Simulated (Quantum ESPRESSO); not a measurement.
# MgO, rock salt type, strained in the (001) plane, stepped through biaxial strain in the plane, part 3 of 5

Wanted: a table for MgO, rock salt type, strained in the (001) plane against biaxial strain in the plane, and what can be fitted to it.

Quantum ESPRESSO 7.5; plane-wave DFT, PBE, GBRV ultrasoft pseudopotentials.

So far. Step 2 (Variable-cell relaxation of the reference):  The last row is no step: it is a fresh SCF in the final cell with a new plane-wave basis, +0 meV from the row before. Step 3 (Variable-cell relaxation, -4 %):  The last row is no step: it is a fresh SCF in the final cell with a new plane-wave basis, -2 meV from the row before.

### 5. Complex band structure, -4 %

Level of this step: complex band structure by pwcond; plane-wave DFT, PBE, GBRV ultrasoft pseudopotentials (Quantum ESPRESSO).

pwcond with ikind = 0 solves for the decaying states at each energy.

m0.cbs.in reads:

```
&inputcond
  outdir = './out'
  prefixl = 'm0.scf'
  band_file = 'm0.cbs'
  ikind = 0
  ewind = 4.0
  epsproj = 1e-05
  nz1 = 7
  energy0 = 7.05
  denergy = -0.15
/
3
  0.00000000 0.00000000 1.00000000
  0.50000000 0.00000000 1.00000000
  0.50000000 0.50000000 1.00000000
55
```

Command:

```console
> OMP_NUM_THREADS=1 mpirun -n 4 pwcond.x -in m0.cbs.in > m0.cbs.out
```

What it wrote:

```text
[banner, memory and clock lines left out]
Program PWCOND v.7.5 starts

          URL

     ./out/m0.scf.save/

     IMPORTANT: XC functional enforced from input :
     Exchange-correlation= PBE
                           (   1   4   3   4   0   0   0)
     Any further DFT definition will be discarded
     Please, verify this is what you really want

     Check: negative core charge=   -0.000003
     Reading collected, re-writing distributed wavefunctions

===== INPUT FILE containing the left lead =====

     GEOMETRY:

     lattice parameter (alat)  =       5.4559  a.u.
     the volume                =     246.4450 (a.u.)^3
     the cross section         =      29.7665 (a.u.)^2
     l of the unit cell        =       1.5175 (alat)
     number of atoms/cell      =            4
     number of atomic types    =            2

     crystal axes: (cart. coord. in units of alat)
               a(1) = (  1.0000  0.0000  0.0000 )
               a(2) = (  0.0000  1.0000  0.0000 )
               a(3) = (  0.0000  0.0000  1.5175 )

   Cartesian axes

     site n.     atom                  positions (alat units)
          1        Mg     tau(  1)=(  0.0000  0.0000  1.5175  )
          2        O      tau(  2)=(  0.5000  0.5000  1.5175  )
          3        Mg     tau(  3)=(  0.5000  0.5000  0.7587  )
          4        O      tau(  4)=(  0.0000  0.0000  0.7587  )

     nr1s                      =           24
     nr2s                      =           24
     nr3s                      =           36
     nr1sx                     =           24
     nr2sx                     =           24
     nr3sx                     =           36
     nr1                       =           25
     nr2                       =           25
     nr3                       =           40
     nr1x                      =           25
     nr2x                      =           25
     nr3x                      =           40

 _______________________________
  Radii of nonlocal spheres:

     type       ibeta     ang. mom.          radius (alat units)
       Mg         1         0                    0.2776
       Mg         2         0                    0.2776
       Mg         3         0                    0.2776
       Mg         4         1                    0.2776
       Mg         5         1                    0.2776
       Mg         6         2                    0.2776
       Mg         7         2                    0.2776
       O          1         0                    0.2296
       O          2         0                    0.2296
       O          3         1                    0.2296
       O          4         1                    0.2296
       O          5         2                    0.2296
----- General information -----

----- Complex band structure calculation -----

     nrx                       =           24
     nry                       =           24
     nz1                       =            7

     energy0               =         7.0E+00
     denergy               =        -1.5E-01
     nenergy               =         55
     ecut2d                =         4.0E+01
     ewind                 =         4.0E+00
     epsproj               =         1.0E-05

     number of k_|| points=    3
                       cryst. coord.
        k(    1) = (   0.0000000   0.0000000), wk =   0.3333333
        k(    2) = (   0.5000000   0.0000000), wk =   0.3333333
        k(    3) = (   0.5000000   0.5000000), wk =   0.3333333
----- Information about left lead -----

     nocros                   =           32
     noins                    =           32
     norb                     =           96
     norbf                    =           96
     nrz                      =           36

      iorb      type   ibeta   ang. mom.   m       position (alat)
        1        1       1        0        1   taunew(   1)=(  0.0000  0.0000  0.0000)
        2        1       2        0        1   taunew(   2)=(  0.0000  0.0000  0.0000)
        3        1       3        0        1   taunew(   3)=(  0.0000  0.0000  0.0000)
        4        1       4        1        1   taunew(   4)=(  0.0000  0.0000  0.0000)
        5        1       4        1        2   taunew(   5)=(  0.0000  0.0000  0.0000)
        6        1       4        1        3   taunew(   6)=(  0.0000  0.0000  0.0000)
        7        1       5        1        1   taunew(   7)=(  0.0000  0.0000  0.0000)
        8        1       5        1        2   taunew(   8)=(  0.0000  0.0000  0.0000)
        9        1       5        1        3   taunew(   9)=(  0.0000  0.0000  0.0000)
       10        1       6        2        1   taunew(  10)=(  0.0000  0.0000  0.0000)
       11        1       6        2        2   taunew(  11)=(  0.0000  0.0000  0.0000)
       12        1       6        2        3   taunew(  12)=(  0.0000  0.0000  0.0000)
       13        1       6        2        4   taunew(  13)=(  0.0000  0.0000  0.0000)
       14        1       6        2        5   taunew(  14)=(  0.0000  0.0000  0.0000)
       15        1       7        2        1   taunew(  15)=(  0.0000  0.0000  0.0000)
       16        1       7        2        2   taunew(  16)=(  0.0000  0.0000  0.0000)
       17        1       7        2        3   taunew(  17)=(  0.0000  0.0000  0.0000)
       18        1       7        2        4   taunew(  18)=(  0.0000  0.0000  0.0000)
       19        1       7        2        5   taunew(  19)=(  0.0000  0.0000  0.0000)
       20        2       1        0        1   taunew(  20)=(  0.5000  0.5000  0.0000)
       21        2       2        0        1   taunew(  21)=(  0.5000  0.5000  0.0000)
       22        2       3        1        1   taunew(  22)=(  0.5000  0.5000  0.0000)
       23        2       3        1        2   taunew(  23)=(  0.5000  0.5000  0.0000)
       24        2       3        1        3   taunew(  24)=(  0.5000  0.5000  0.0000)
       25        2       4        1        1   taunew(  25)=(  0.5000  0.5000  0.0000)
       26        2       4        1        2   taunew(  26)=(  0.5000  0.5000  0.0000)
       27        2       4        1        3   taunew(  27)=(  0.5000  0.5000  0.0000)
       28        2       5        2        1   taunew(  28)=(  0.5000  0.5000  0.0000)
       29        2       5        2        2   taunew(  29)=(  0.5000  0.5000  0.0000)
       30        2       5        2        3   taunew(  30)=(  0.5000  0.5000  0.0000)
       31        2       5        2        4   taunew(  31)=(  0.5000  0.5000  0.0000)
       32        2       5        2        5   taunew(  32)=(  0.5000  0.5000  0.0000)
       33        1       1        0        1   taunew(  33)=(  0.5000  0.5000  0.7587)
       34        1       2        0        1   taunew(  34)=(  0.5000  0.5000  0.7587)
       35        1       3        0        1   taunew(  35)=(  0.5000  0.5000  0.7587)
       36        1       4        1        1   taunew(  36)=(  0.5000  0.5000  0.7587)
       37        1       4        1        2   taunew(  37)=(  0.5000  0.5000  0.7587)
       38        1       4        1        3   taunew(  38)=(  0.5000  0.5000  0.7587)
       39        1       5        1        1   taunew(  39)=(  0.5000  0.5000  0.7587)
       40        1       5        1        2   taunew(  40)=(  0.5000  0.5000  0.7587)
       41        1       5        1        3   taunew(  41)=(  0.5000  0.5000  0.7587)
       42        1       6        2        1   taunew(  42)=(  0.5000  0.5000  0.7587)
       43        1       6        2        2   taunew(  43)=(  0.5000  0.5000  0.7587)
       44        1       6        2        3   taunew(  44)=(  0.5000  0.5000  0.7587)
       45        1       6        2        4   taunew(  45)=(  0.5000  0.5000  0.7587)
       46        1       6        2        5   taunew(  46)=(  0.5000  0.5000  0.7587)
       47        1       7        2        1   taunew(  47)=(  0.5000  0.5000  0.7587)
       48        1       7        2        2   taunew(  48)=(  0.5000  0.5000  0.7587)
       49        1       7        2        3   taunew(  49)=(  0.5000  0.5000  0.7587)
       50        1       7        2        4   taunew(  50)=(  0.5000  0.5000  0.7587)
       51        1       7        2        5   taunew(  51)=(  0.5000  0.5000  0.7587)
       52        2       1        0        1   taunew(  52)=(  0.0000  0.0000  0.7587)
       53        2       2        0        1   taunew(  53)=(  0.0000  0.0000  0.7587)
       54        2       3        1        1   taunew(  54)=(  0.0000  0.0000  0.7587)
       55        2       3        1        2   taunew(  55)=(  0.0000  0.0000  0.7587)
       56        2       3        1        3   taunew(  56)=(  0.0000  0.0000  0.7587)
       57        2       4        1        1   taunew(  57)=(  0.0000  0.0000  0.7587)
       58        2       4        1        2   taunew(  58)=(  0.0000  0.0000  0.7587)
       59        2       4        1        3   taunew(  59)=(  0.0000  0.0000  0.7587)
       60        2       5        2        1   taunew(  60)=(  0.0000  0.0000  0.7587)
       61        2       5        2        2   taunew(  61)=(  0.0000  0.0000  0.7587)
       62        2       5        2        3   taunew(  62)=(  0.0000  0.0000  0.7587)
       63        2       5        2        4   taunew(  63)=(  0.0000  0.0000  0.7587)
       64        2       5        2        5   taunew(  64)=(  0.0000  0.0000  0.7587)
       65        1       1        0        1   taunew(  65)=(  0.0000  0.0000  1.5175)
       66        1       2        0        1   taunew(  66)=(  0.0000  0.0000  1.5175)
       67        1       3        0        1   taunew(  67)=(  0.0000  0.0000  1.5175)
       68        1       4        1        1   taunew(  68)=(  0.0000  0.0000  1.5175)
       69        1       4        1        2   taunew(  69)=(  0.0000  0.0000  1.5175)
       70        1       4        1        3   taunew(  70)=(  0.0000  0.0000  1.5175)
       71        1       5        1        1   taunew(  71)=(  0.0000  0.0000  1.5175)
       72        1       5        1        2   taunew(  72)=(  0.0000  0.0000  1.5175)
       73        1       5        1        3   taunew(  73)=(  0.0000  0.0000  1.5175)
       74        1       6        2        1   taunew(  74)=(  0.0000  0.0000  1.5175)
       75        1       6        2        2   taunew(  75)=(  0.0000  0.0000  1.5175)
       76        1       6        2        3   taunew(  76)=(  0.0000  0.0000  1.5175)
       77        1       6        2        4   taunew(  77)=(  0.0000  0.0000  1.5175)
       78        1       6        2        5   taunew(  78)=(  0.0000  0.0000  1.5175)
       79        1       7        2        1   taunew(  79)=(  0.0000  0.0000  1.5175)
       80        1       7        2        2   taunew(  80)=(  0.0000  0.0000  1.5175)
       81        1       7        2        3   taunew(  81)=(  0.0000  0.0000  1.5175)
       82        1       7        2        4   taunew(  82)=(  0.0000  0.0000  1.5175)
       83        1       7        2        5   taunew(  83)=(  0.0000  0.0000  1.5175)
       84        2       1        0        1   taunew(  84)=(  0.5000  0.5000  1.5175)
       85        2       2        0        1   taunew(  85)=(  0.5000  0.5000  1.5175)
       86        2       3        1        1   taunew(  86)=(  0.5000  0.5000  1.5175)
       87        2       3        1        2   taunew(  87)=(  0.5000  0.5000  1.5175)
       88        2       3        1        3   taunew(  88)=(  0.5000  0.5000  1.5175)
       89        2       4        1        1   taunew(  89)=(  0.5000  0.5000  1.5175)
       90        2       4        1        2   taunew(  90)=(  0.5000  0.5000  1.5175)
       91        2       4        1        3   taunew(  91)=(  0.5000  0.5000  1.5175)
       92        2       5        2        1   taunew(  92)=(  0.5000  0.5000  1.5175)
       93        2       5        2        2   taunew(  93)=(  0.5000  0.5000  1.5175)
       94        2       5        2        3   taunew(  94)=(  0.5000  0.5000  1.5175)
       95        2       5        2        4   taunew(  95)=(  0.5000  0.5000  1.5175)
       96        2       5        2        5   taunew(  96)=(  0.5000  0.5000  1.5175)
 ngper, shell number =           97          16
 ngper, n2d =           97          52
---  E-Ef =    7.0500000  k =    0.0000000   0.0000000
---  ie =          1  ik =          1
 Nchannels of the left tip =            1
 Right moving states:
   k1(2pi/a)   k2(2pi/a)   E-Ef (eV)
   0.3624976  -0.0000000   7.0500000
 Left moving states:
   k1(2pi/a)   k2(2pi/a)   E-Ef (eV)
  -0.3624991  -0.0000000   7.0500000

---  E-Ef =    6.9000000  k =    0.0000000   0.0000000
---  ie =          2  ik =          1
 Nchannels of the left tip =            1
 Right moving states:
   k1(2pi/a)   k2(2pi/a)   E-Ef (eV)
   0.3453171  -0.0000000   6.9000000
 Left moving states:
   k1(2pi/a)   k2(2pi/a)   E-Ef (eV)
  -0.3453185  -0.0000000   6.9000000
[... further energies and points left out ...]
---  E-Ef =   -0.9000000  k =    0.5000000   0.5000000
---  ie =         54  ik =          3
 Nchannels of the left tip =            0
 Right moving states:
   k1(2pi/a)   k2(2pi/a)   E-Ef (eV)
 Left moving states:
   k1(2pi/a)   k2(2pi/a)   E-Ef (eV)

---  E-Ef =   -1.0500000  k =    0.5000000   0.5000000
---  ie =         55  ik =          3
 Nchannels of the left tip =            0
 Right moving states:
   k1(2pi/a)   k2(2pi/a)   E-Ef (eV)
 Left moving states:
   k1(2pi/a)   k2(2pi/a)   E-Ef (eV)

Note: The following floating-point exceptions are signalling: IEEE_UNDERFLOW_FLAG IEEE_DENORMAL
Note: The following floating-point exceptions are signalling: IEEE_UNDERFLOW_FLAG IEEE_DENORMAL
Note: The following floating-point exceptions are signalling: IEEE_UNDERFLOW_FLAG IEEE_DENORMAL
Note: The following floating-point exceptions are signalling: IEEE_UNDERFLOW_FLAG IEEE_DENORMAL
```

Elapsed: 18 s, on 4 MPI ranks of AMD EPYC 9R14 (Zen 4), shared host; peak memory 0.24 GiB; 69 s of CPU time.

K across = (0, 0) in the cell's reciprocal vectors; values within 0.0025 1/Å of each other count once, columns are sorted by size at each energy, a dash where no further value was kept. Table of Im kz of the slowest decaying states by energy, zero at the highest filled level of the SCF mesh:

| energy (eV) | decay 1 (Å⁻¹) | decay 2 (Å⁻¹) | decay 3 (Å⁻¹) |
| --- | --- | --- | --- |
| -1.050 | 1.14 | 1.69 | 2.15 |
| -0.450 | 1.12 | 1.64 | 2.12 |
| 0.000 | 0.015 | 0.253 | 1.11 |
| 0.450 | 0.194 | 0.535 | 1.10 |
| 1.050 | 0.272 | 0.707 | 1.08 |
| 1.500 | 0.303 | 0.788 | 1.07 |
| 1.950 | 0.319 | 0.846 | 1.05 |
| 2.550 | 0.323 | 0.902 | 1.03 |
| 3.000 | 0.314 | 0.933 | 1.01 |
| 3.450 | 0.292 | 0.956 | 0.994 |
| 4.050 | 0.241 | 0.966 | 0.979 |
| 4.500 | 0.172 | 0.943 | 0.99 |
| 4.950 | 0.919 | 0.998 | 1.12 |
| 5.550 | 0.884 | 1.00 | 1.05 |
| 6.000 | 0.856 | 0.99 | 1.00 |
| 6.450 | 0.826 | 0.927 | 1.00 |
| 7.050 | 0.782 | 0.835 | 0.995 |

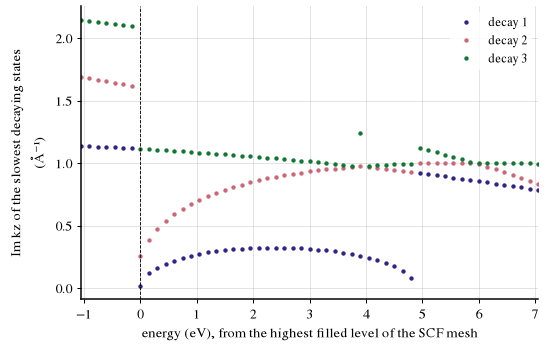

Im kz of the slowest decaying states against energy.

K across = (1/2, 0) in the cell's reciprocal vectors; values within 0.0025 1/Å of each other count once, columns are sorted by size at each energy, a dash where no further value was kept. The Im kz of the slowest decaying states by energy, zero at the highest filled level of the SCF mesh:

| energy (eV) | decay 1 (Å⁻¹) | decay 2 (Å⁻¹) | decay 3 (Å⁻¹) |
| --- | --- | --- | --- |
| -1.05 | 1.52 | 1.72 | 2.53 |
| -0.60 | 0.219 | 1.17 | 1.17 |
| -0.15 | 0.352 | 1.65 | 1.65 |
| 0.00 | 0.382 | 1.64 | 1.72 |
| 0.45 | 0.453 | 1.60 | - |
| 0.90 | 0.504 | 1.57 | 2.15 |
| 1.35 | 0.542 | 1.54 | 2.23 |
| 1.80 | 0.569 | 1.50 | 2.23 |
| 2.25 | 0.588 | 1.47 | 2.23 |
| 2.70 | 0.6 | 1.44 | 2.10 |
| 3.30 | 0.606 | 1.40 | 1.96 |
| 3.75 | 0.603 | 1.37 | 1.90 |
| 4.20 | 0.595 | 1.34 | 1.85 |
| 4.65 | 0.58 | 1.31 | 1.8 |
| 5.10 | 0.559 | 1.28 | 1.76 |
| 5.55 | 0.531 | 1.25 | 1.72 |
| 6.15 | 0.481 | 1.21 | 1.67 |
| 6.60 | 0.431 | 1.18 | 1.63 |
| 7.05 | 0.364 | 1.15 | 1.59 |

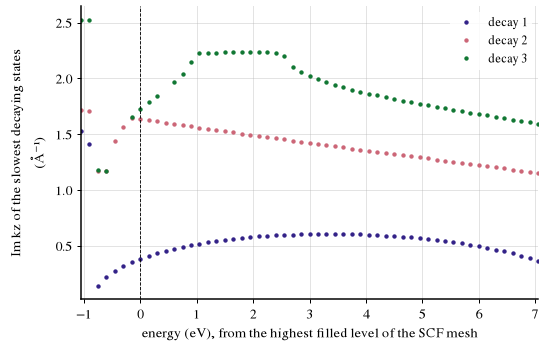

Im kz of the slowest decaying states, plotted against energy.

K across = (1/2, 1/2) in the cell's reciprocal vectors; values within 0.0025 1/Å of each other count once, columns are sorted by size at each energy, a dash where no further value was kept. Im kz of the slowest decaying states against energy, zero at the highest filled level of the SCF mesh:

| energy (eV) | decay 1 (Å⁻¹) | decay 2 (Å⁻¹) | decay 3 (Å⁻¹) |
| --- | --- | --- | --- |
| -1.05 | 0.36 | 0.38 | 2.67 |
| -0.60 | 0.462 | 0.514 | 2.66 |
| -0.15 | 0.518 | 0.593 | 2.64 |
| 0.00 | 0.532 | 0.612 | 2.63 |
| 0.45 | 0.568 | 0.655 | 2.61 |
| 0.90 | 0.595 | 0.685 | 2.59 |
| 1.35 | 0.613 | 0.705 | 2.56 |
| 1.80 | 0.625 | 0.719 | 2.54 |
| 2.25 | 0.632 | 0.727 | 2.52 |
| 2.70 | 0.634 | 0.73 | 2.49 |
| 3.30 | 0.631 | 0.729 | 2.46 |
| 3.75 | 0.624 | 0.724 | 2.44 |
| 4.20 | 0.614 | 0.716 | 2.41 |
| 4.65 | 0.599 | 0.704 | 2.39 |
| 5.10 | 0.581 | 0.69 | 2.37 |
| 5.55 | 0.559 | 0.672 | 2.34 |
| 6.15 | 0.523 | 0.644 | 2.31 |
| 6.60 | 0.489 | 0.618 | 2.28 |
| 7.05 | 0.449 | 0.588 | 2.26 |

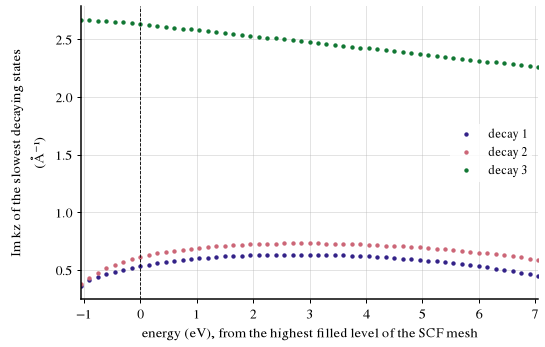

Im kz of the slowest decaying states against energy.

(Part 3 of 5 ends here.)

[Logs are printed without paths, hosts, clocks, repeated set-up lines and the standing remarks that a program may print on its own settings, such as how far it seeks lower states.]

[Hosts, paths, dates, database ids (printed as entryN), source tags and the programs' standing remarks are cut or masked in the printed files.]

[Maps of the electrostatic potential energy from the unnamed code leave out the sawtooth potential of an applied field or a dipole correction, so their vacuum need not be flat; planar profiles and work functions include it.]
